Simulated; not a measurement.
# Interface layers in Ti/MgO/Ti, part 4 of 6

The clean Ti/MgO/Ti junction against two with a changed interface. Both electrodes are Ti hcp(0001); the barrier is MgO rock salt(111) (O and O faces). In the first transport cell, after relaxation, the nearest pair of electrode and barrier is Ti–O at 1.82 Å, along the normal, at the lower face and Ti–O at 1.81 Å, along the normal, at the upper one. Added layers are forced onto the same net, whatever their own spacing. All share a net of side 2.93 Å, which strains the lower electrode by +0.0 % and the barrier by -2.5 %, against typed lattice constants near PBE's. The first steps treat the bulk electrodes alone.

PBE DFT, plane waves, PAW files (the session's first sound run).

So far, transmission at the Fermi level (a spin, zone mean): step 4 (T(E) of the junction, inserted clean, atomic planes in the barrier 7) 8.8e-5; step 5 (conductance, inserted clean, atomic planes in the barrier 7) 1.3e-4.

### 6. Relaxation, 16 atoms, inserted 1 monolayer of Ag at the left face

This step: PBE DFT, plane waves, PAW files.

System of this step: Ti/1 monolayer of Ag/MgO/Ti. The cell holds 16 atoms: 8 Ti, 1 Ag, 4 O and 3 Mg. Cell: a = 2.930 Å, b = 2.930 Å, c = 44.508 Å, α = 90.0°, β = 90.0°, γ = 120.0°. Vacuum lies along c.

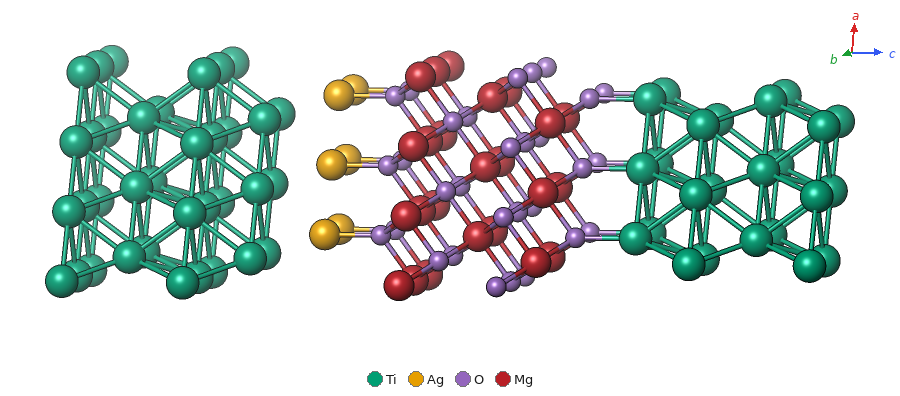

The cell of this step (titanium teal, silver orange, oxygen purple, magnesium red). 3×2×1 cells are drawn. Some periodic images of atoms are drawn too.

The new interface needs a relaxation of its own, since bond lengths at the faces set the dipole and the overlap. A short slab in vacuum serves: only the barrier and the layers next to it are taken over, and later cells can add or drop layers in the barrier's middle. The dipole correction removes the field that unlike faces would set up across the vacuum.

Contents of input.yaml:

```yaml
crystal:
  lattice:
    - [2.93, 0.0, 0.0]
    - [-1.465, 2.5374544331, 0.0]
    - [0.0, 0.0, 44.5079254794]
  atoms:
    - { symbol: Ti, position: [0.0, 0.0, 0.1797432685] }
    - { symbol: Ti, position: [0.33333333, 0.66666667, 0.2319811559] }
    - { symbol: Ti, position: [0.0, 0.0, 0.2842190433] }
    - { symbol: Ti, position: [0.33333333, 0.66666667, 0.3364569307] }
    - { symbol: Ag, position: [0.66666667, 0.33333333, 0.3948232066] }
    - { symbol: O, position: [0.66666667, 0.33333333, 0.4433538891] }
    - { symbol: Mg, position: [0.0, 0.0, 0.471401941] }
    - { symbol: O, position: [0.33333333, 0.66666667, 0.4994499929] }
    - { symbol: Mg, position: [0.66666667, 0.33333333, 0.5274980448] }
    - { symbol: O, position: [0.0, 0.0, 0.5555460967] }
    - { symbol: Mg, position: [0.33333333, 0.66666667, 0.5835941486] }
    - { symbol: O, position: [0.66666667, 0.33333333, 0.6116422005] }
    - { symbol: Ti, position: [0.66666667, 0.33333333, 0.6635430693] }
    - { symbol: Ti, position: [0.33333333, 0.66666667, 0.7157809567] }
    - { symbol: Ti, position: [0.66666667, 0.33333333, 0.7680188441] }
    - { symbol: Ti, position: [0.33333333, 0.66666667, 0.8202567315] }
kpoints:
  mp_grid: { grid: [12, 12, 1] }
scf:
  occupations: { method: fermi_dirac, width: 0.1 }
  max_iter: 150
hamiltonian:
  xc: pbe
efield:
  axis: 3
  dipole_correction: true
relax:
  f_tol: 0.04
  max_steps: 60
output:
  forces: true
```

On the command line:

```console
$ dft run input.yaml --threads 4 --pin off --max-ram 12288MiB --backend cpu --events-out ev --progress --plain --runs-dir out
```

Numbers of over 12 decimals in the logs are rounded to 6 here.

The log of the run:

```text
[...]
Crystal: 16 atoms, lattice volume = 330.905 Å³
Basis set: ecut = 420 eV, 6401 PW (Γ), exchange–correlation on 40×40×600 points (8 copies of the dense FFT grid, shifted against one another)
Bands: 102, of which v1, the nominal top of the filled ones, is band 85 counted from 1 (84 counted from 0)
Symmetry: 6 space group operations
[...]
k-points: 19 of 144 (time reversal used)
[...]
SCF iter   1: F=—  HF=-35633.427184 eV  |F-HF|=—  |Δ(HF+E_count)|=         —  Δρ=2.87e-2  dr2=2.09e2  ethr=1.77e-3  p=0.014 e·Å  D=7.91e-3 V/Å  ΔV_dip=-0.35 eV  dr2_dipole=2.48e2  V_vac-E_F(+/−)=3.91/4.26 eV  ⟨swp⟩=7.5  Hψ=7404  notcnv=0
[...]
SCF iter   6: F=-35633.045820 eV  HF=-35633.045837 eV  |F-HF|=1.65e-5  |Δ(HF+E_count)|=   2.01e-5  Δρ=7.54e-5  dr2=2.43e-5  ethr=2.37e-8  p=0.000 e·Å  D=8.81e-5 V/Å  ΔV_dip=-0.00 eV  dr2_dipole=1.69e-6  V_vac-E_F(+/−)=4.42/4.43 eV  ⟨swp⟩=4.2  Hψ=7863  notcnv=0
[...]
SCF 1 converged in 6 iterations: F = -35633.045820 eV  dr2 = 2.43e-5
[...]
relax step   1: F+E_penalty+E_count = -35633.04582038 eV  Δ(F+E_penalty+E_count) = +0.000e0 eV  max|allowed force component| = 3.790e0 eV/Å  Δτ_max = 0.0000 Å  (6 SCF iters, dr2 threshold 4.00e-5 eV, accepted)
[...]
SCF iter   1: F=—  HF=-35634.391467 eV  |F-HF|=—  |Δ(HF+E_count)|=         —  Δρ=1.48e-2  dr2=7.28e0  ethr=3.10e-3  p=0.000 e·Å  D=8.76e-5 V/Å  ΔV_dip=-0.00 eV  dr2_dipole=1.99e0  V_vac-E_F(+/−)=4.40/4.41 eV  ⟨swp⟩=4.9  Hψ=4394  notcnv=0
[...]
SCF iter   7: F=-35634.186574 eV  HF=-35634.186588 eV  |F-HF|=1.43e-5  |Δ(HF+E_count)|=   5.68e-6  Δρ=6.52e-5  dr2=1.75e-5  ethr=5.92e-8  p=0.000 e·Å  D=9.39e-5 V/Å  ΔV_dip=-0.00 eV  dr2_dipole=2.21e-6  V_vac-E_F(+/−)=4.42/4.42 eV  ⟨swp⟩=3.2  Hψ=6805  notcnv=0
[...]
SCF 2 converged in 7 iterations: F = -35634.186574 eV  dr2 = 1.75e-5
relax step   2: F+E_penalty+E_count = -35634.18657375 eV  Δ(F+E_penalty+E_count) = -1.141e0 eV  max|allowed force component| = 3.198e0 eV/Å  Δτ_max = 0.1948 Å  (7 SCF iters, dr2 threshold 1.00e-4 eV, accepted)
SCF iter   1: F=—  HF=-35634.923092 eV  |F-HF|=—  |Δ(HF+E_count)|=         —  Δρ=1.70e-2  dr2=7.08e0  ethr=3.10e-3  p=0.000 e·Å  D=9.39e-5 V/Å  ΔV_dip=-0.00 eV  dr2_dipole=2.75e0  V_vac-E_F(+/−)=4.40/4.40 eV  ⟨swp⟩=5.0  Hψ=5086  notcnv=0
[...]
SCF iter   7: F=-35634.563226 eV  HF=-35634.563237 eV  |F-HF|=1.10e-5  |Δ(HF+E_count)|=   7.34e-6  Δρ=6.54e-5  dr2=1.93e-5  ethr=5.92e-8  p=-0.000 e·Å  D=-1.17e-4 V/Å  ΔV_dip=0.01 eV  dr2_dipole=4.61e-7  V_vac-E_F(+/−)=4.41/4.41 eV  ⟨swp⟩=3.6  Hψ=6955  notcnv=0
[...]
SCF 3 converged in 7 iterations: F = -35634.563226 eV  dr2 = 1.93e-5
relax step   3: F+E_penalty+E_count = -35634.56322563 eV  Δ(F+E_penalty+E_count) = -3.767e-1 eV  max|allowed force component| = 3.039e0 eV/Å  Δτ_max = 0.1950 Å  (7 SCF iters, dr2 threshold 1.00e-4 eV, accepted)
[...]
relax step   4: F+E_penalty+E_count = -35634.89197018 eV  Δ(F+E_penalty+E_count) = -3.287e-1 eV  max|allowed force component| = 1.812e0 eV/Å  Δτ_max = 0.2000 Å  (7 SCF iters, dr2 threshold 1.00e-4 eV, accepted)
[...]
relax step   5: F+E_penalty+E_count = -35635.07705846 eV  Δ(F+E_penalty+E_count) = -1.851e-1 eV  max|allowed force component| = 3.921e-1 eV/Å  Δτ_max = 0.1946 Å  (8 SCF iters, dr2 threshold 1.00e-4 eV, accepted)
[...]
relax step   6: F+E_penalty+E_count = -35635.16424722 eV  Δ(F+E_penalty+E_count) = -8.719e-2 eV  max|allowed force component| = 2.330e-1 eV/Å  Δτ_max = 0.1941 Å  (9 SCF iters, dr2 threshold 9.61e-6 eV, accepted)
[...]
relax step   7: F+E_penalty+E_count = -35635.18807921 eV  Δ(F+E_penalty+E_count) = -2.383e-2 eV  max|allowed force component| = 1.309e-1 eV/Å  Δτ_max = 0.1463 Å  (8 SCF iters, dr2 threshold 3.39e-6 eV, accepted)
[...]
relax step   8: F+E_penalty+E_count = -35635.18954930 eV  Δ(F+E_penalty+E_count) = -1.470e-3 eV  max|allowed force component| = 3.387e-2 eV/Å  Δτ_max = 0.0085 Å  (5 SCF iters, dr2 threshold 5.40e-6 eV, accepted)
[...]
SCF iter   4: F=-35635.189554 eV  HF=-35635.189554 eV  |F-HF|=1.00e-8  |Δ(HF+E_count)|=   4.49e-9  Δρ=1.90e-6  dr2=1.38e-8  ethr=5.92e-11  p=-0.001 e·Å  D=-3.36e-4 V/Å  ΔV_dip=0.01 eV  dr2_dipole=5.00e-11  V_vac-E_F(+/−)=4.41/4.39 eV  ⟨swp⟩=4.6  Hψ=6396  notcnv=0
SCF 9 converged in 4 iterations: F = -35635.189554 eV  dr2 = 1.38e-8
relax step   9: F+E_penalty+E_count = -35635.18955423 eV  Δ(F+E_penalty+E_count) = -4.925e-6 eV  max|allowed force component| = 3.391e-2 eV/Å  Δτ_max = 0.0000 Å  (4 SCF iters, accepted)
SCF converged after 4 iterations
Free energy (F): -35635.189554 eV
[...]
Internal energy: -35634.776181 eV  (E = F + TS)
E sigma→0 (E₀):  -35634.982868 eV
Entropy (-TS):   -0.413373 eV (-25.836 meV/atom)
Fermi energy:    6.737303 eV
Dipole field:    D = -0.000329 V/Å  (p = -0.000601 e·Å, saw-weighted, corrected)
Work function:   Φ+ = 4.4062 eV   Φ− = 4.3916 eV
[...]
--- Forces (eV/Å), atoms counted from 1 ---
  atom   1  Ti    -0.00000000    -0.00000000     0.00168174
  atom   2  Ti     0.00000000     0.00000000    -0.00410057
  atom   3  Ti     0.00000000    -0.00000000     0.00569424
  atom   4  Ti     0.00000000     0.00000000    -0.00626009
  atom   5  Ag    -0.00000000     0.00000000    -0.01181075
  atom   6  O     -0.00000000    -0.00000000    -0.00912104
  atom   7  Mg     0.00000000     0.00000000     0.02056979
  atom   8  O     -0.00000000    -0.00000000    -0.00569061
  atom   9  Mg     0.00000000     0.00000000     0.03352666
  atom  10  O     -0.00000000    -0.00000000    -0.03390796
  atom  11  Mg     0.00000000     0.00000000     0.01195900
  atom  12  O      0.00000000     0.00000000    -0.00980768
  atom  13  Ti     0.00000000     0.00000000     0.00263995
  atom  14  Ti     0.00000000    -0.00000000     0.00176322
  atom  15  Ti     0.00000000     0.00000000     0.00924597
  atom  16  Ti    -0.00000000    -0.00000000    -0.00636374
  max |Σ_I F_I| component: 1.81e-5 eV/Å
--- Relaxed structure (9 steps of the walk, 9 accepted, 0 SCFs on fresh bases) ---
  F+E_penalty+E_count = -35635.18955423 eV   max|allowed force component| = 3.391e-2 eV/Å
  atoms:
    - { symbol: Ti, position: [2.5303562566125263e-17, 0, 0.194747] }
    - { symbol: Ti, position: [0.333333, 0.666667, 0.243583] }
    - { symbol: Ti, position: [2.350823612613576e-17, 0, 0.298158] }
    - { symbol: Ti, position: [0.333333, 0.666667, 0.348370] }
    - { symbol: Ag, position: [0.666667, 0.333333, 0.399934] }
    - { symbol: O, position: [0.666667, 0.333333, 0.446488] }
    - { symbol: Mg, position: [-2.9877404144522736e-18, 0, 0.469630] }
    - { symbol: O, position: [0.333333, 0.666667, 0.500480] }
    - { symbol: Mg, position: [0.666667, 0.333333, 0.525706] }
    - { symbol: O, position: [1.3151796280151705e-18, 0, 0.556326] }
    - { symbol: Mg, position: [0.333333, 0.666667, 0.581667] }
    - { symbol: O, position: [0.666667, 0.333333, 0.609909] }
    - { symbol: Ti, position: [0.666667, 0.333333, 0.649726] }
    - { symbol: Ti, position: [0.333333, 0.666667, 0.701961] }
    - { symbol: Ti, position: [0.666667, 0.333333, 0.755837] }
    - { symbol: Ti, position: [0.333333, 0.666667, 0.804788] }
```

Run time: 1.8 min. Hardware: 4 threads of Arm Neoverse V2, shared host; peak memory 1.3 GiB; 7 min of CPU time.

This run has no spin polarisation although its electron count is odd.

The steps of the relaxation:

```
step  energy less that of the first step (eV)  largest force component (eV/Å)
   1                                   0.0000                          3.7896
   2                                  -1.1408                          3.1980
   3                                  -1.5174                          3.0392
   4                                  -1.8461                          1.8123
   5                                  -2.0312                          0.3921
   6                                  -2.1184                          0.2330
   7                                  -2.1423                          0.1309
   8                                  -2.1437                          0.0339
   9                                  -2.1437                          0.0339
```

Forces are held to the 6 operations that the run works with; a distortion that breaks them can't arise in this run.

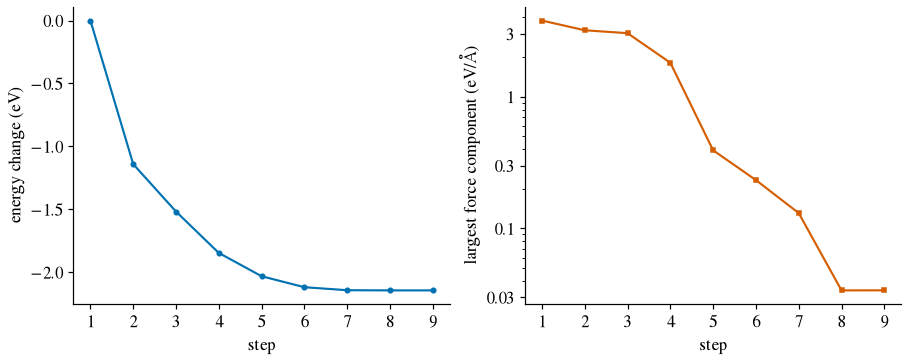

Energy and largest force along the relaxation.

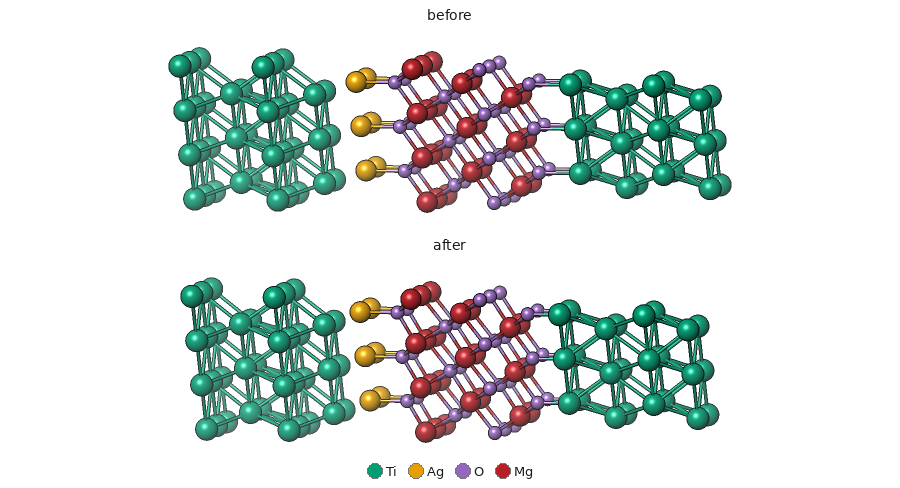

Before and after, at one scale.

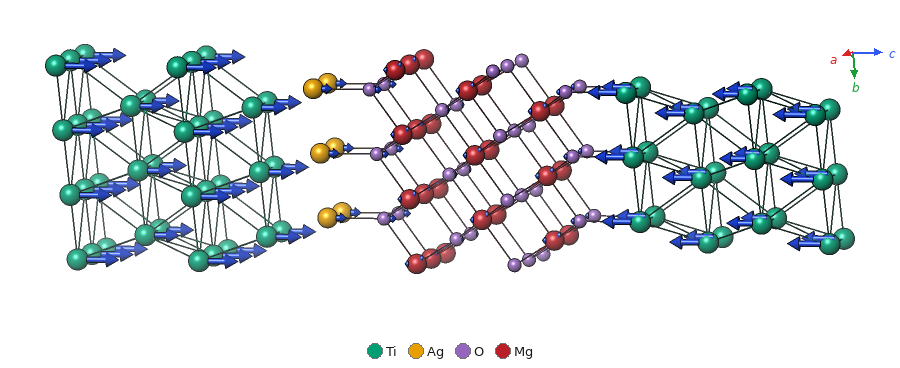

Displacements in the relaxation, exaggerated; the longest in the cell stands for 0.69 Å. 2×3×1 cells are drawn. Some periodic images of atoms are drawn too.

The atoms that moved most (Å):

```
atom     dx     dy      dz  length
Ti16  0.000  0.000  -0.688   0.688
 Ti1  0.000  0.000   0.668   0.668
 Ti3  0.000  0.000   0.620   0.620
Ti14  0.000  0.000  -0.615   0.615
Ti13  0.000  0.000  -0.615   0.615
Ti15  0.000  0.000  -0.542   0.542
 Ti4  0.000  0.000   0.530   0.530
 Ti2  0.000  0.000   0.516   0.516
```

This step gave:

```yaml
free_energy: -35635.1896 eV
fermi_energy: 6.737 eV
```

The largest force component on a free atom ends at 0.034 eV/Å. At one or more of this run's solves the program warned of density in the dipole ramp over its bound, where dipole, forces and levels can be off.

(Part 4 of 6 ends here.)

[Logs are printed without paths, hosts, clocks, repeated set-up lines and the standing remarks that a program may print on its own settings, such as how far it seeks lower states.]

[Hosts, paths, dates, database ids (printed as entryN), source tags and the programs' standing remarks are cut or masked in the printed files.]
